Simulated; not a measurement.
# Band gap in an electric field: arsenene bilayer, AA'

Runs of arsenene bilayer, AA', by PBE; each point is a run of its own.

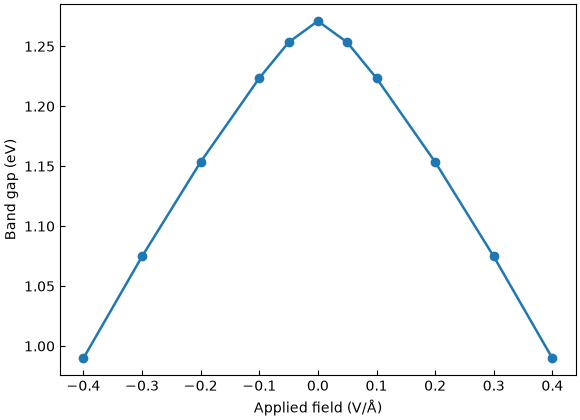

Without a field the gap is 1.27 eV; at -0.4 V/Å it is 0.99 eV.

```
Applied field (V/Å)  Band gap (eV)
               −0.4          0.990
               −0.3           1.07
               −0.2           1.15
               −0.1           1.22
              −0.05           1.25
                  0           1.27
               0.05           1.25
                0.1           1.22
                0.2           1.15
                0.3           1.07
                0.4          0.990
```

Values given without a source come from calculations.

Measured cost of this study's runs, whether or not they are used above (PBE-D3(BJ), As, 4 atoms, k-mesh 18×18×1, cutoff 420 eV), all on 4 threads of Intel Xeon at 2.70GHz, shared host:

| run | runs | wall time |
| --- | --- | --- |
| SCF, bands and DOS | 1 | 15 s |
| SCF and bands | 10 | 15 to 22 s each |
